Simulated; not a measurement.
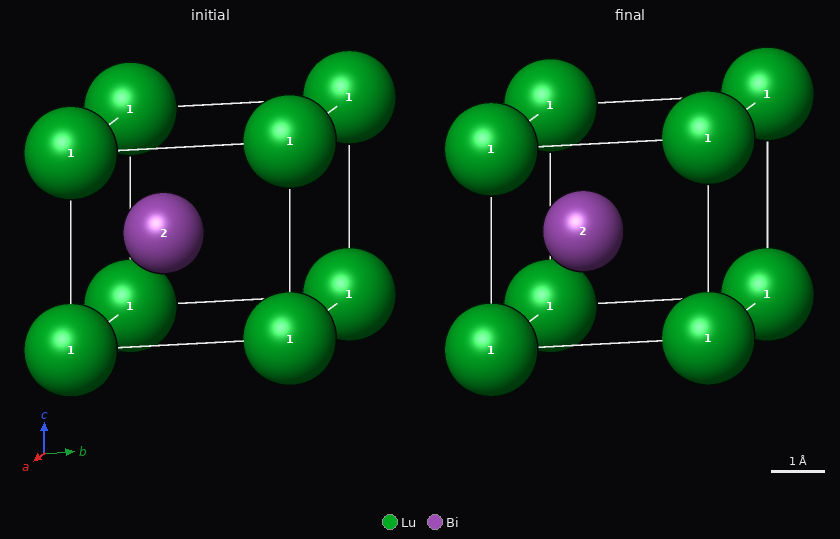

The structure of crystalline LuBi (built on the WC type) before (left) and after (right) a relaxation, at one scale.

A spheres-only model of the cell of the calculation, seen slightly off an axis.

Method: DFT r2SCAN, scalar-relativistic, plane waves, PAW.

The input:
```yaml
crystal:
  lattice:
    - [4.3382024197, 0.0, 0.0]
    - [-2.1691012098, 3.7569935022, 0.0]
    - [0.0, 0.0, 3.8584382265]
  atoms:
    - { symbol: Lu, position: [0.0, 0.0, 0.0] }
    - { symbol: Bi, position: [0.6666666667, 0.3333333333, 0.5] }
basis:
  ecutwfc: 500
  ecutrho_ratio: 4
kpoints:
  mp_grid: { grid: [10, 10, 10] }
hamiltonian:
  xc: r2scan
scf:
  occupations: { method: gaussian, width: 0.05 }
output:
  forces: true
  stress: true
  eigenvalues: true
relax:
  f_tol: 0.02
  max_steps: 40
  cell: { stress_tol: 0.2, fix: [volume] }
```

Command:
```bash
dft run input.yaml --threads 2 --pin off --max-ram 2662MiB --backend cpu --events-out ev --progress --plain --runs-dir out
```

What changed between the two?

No atom moves by more than 0.005 Å relative to the cell. The drawn cell changes at constant volume: a = b 4.338 → 4.301 Å (−0.9 %), c 3.858 → 3.926 Å (+1.7 %). The space group stays P-6m2 (No. 187). After 2 accepted moves (3 points after the start) the energy has fallen by 7.3 meV per cell of the calculation. All forces vanish by symmetry, so only the cell relaxes. The pressure goes from −0.82 to −1.04 GPa. The SCF was repeated once at an unchanged geometry on a basis and grid sized afresh for the cell, which shifted the energy by less than 0.05 meV per cell of the calculation at most.

Timing: the r2SCAN fixed-volume relaxation behind this (2 atoms in its input) needed 86 s of wall time on 2 threads of Arm Neoverse V2, with a peak memory of 0.59 GiB. The host was shared with other jobs. The program was a development build.
